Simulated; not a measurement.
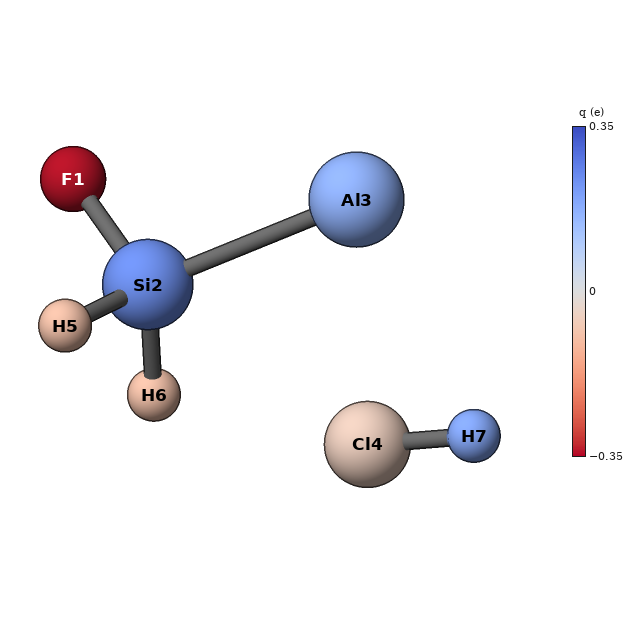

Atoms are coloured by their Mulliken charges. The geometry was computed by an optimisation with PBE-D4/def2-SVP. No frequency run is at hand to confirm it as a minimum. Level of theory: RKS PBE-D4/def2-SVP.

Give the Mulliken charges atom by atom.

| atom | value (e) |
| --- | --- |
| F1 | −0.34 |
| Si2 | 0.23 |
| Al3 | 0.16 |
| Cl4 | −0.05 |
| H5 | −0.09 |
| H6 | −0.09 |
| H7 | 0.18 |

Mulliken values depend strongly on the basis set and can even reverse the polarity of a bond.

The run behind this (7 atoms in its input) took 23 s of wall time on 2 threads of Arm Neoverse V1. The host was shared, so the time is rough. The program was a development build.
